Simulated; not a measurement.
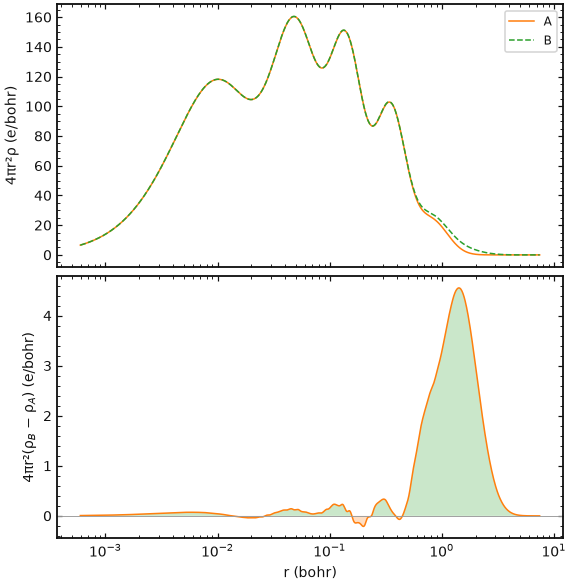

Two charge states of polonium were computed: Po³⁺ in [Xe] 4f14 5d10 6s2 6p1 (high spin); Po¹⁰⁺ in [Kr] 4d10 4f14 5s1 5p6 5d7 (high spin). Level of theory: scalar-relativistic Kohn-Sham, PBEsol, spin-polarised, spherical densities, finite nucleus. Computed with the in-house radial solver.

The plot shows both radial densities and the radial density of run B less that of run A; on the logarithmic r axis, areas aren't charges.

Assign A and B and describe the change of the density.

A is Po¹⁰⁺ in [Kr] 4d10 4f14 5s1 5p6 5d7 (high spin); B is Po³⁺ in [Xe] 4f14 5d10 6s2 6p1 (high spin). B holds 7.0 electrons more than A where the difference is positive (most at r = 1.4 bohr) and hardly less anywhere, a net change of +7. The energy of B less that of A is −868.6 eV.

Of two timed runs behind this, the shorter took 0.28 s of wall time and the longer 0.33 s, on one thread (processor not recorded).
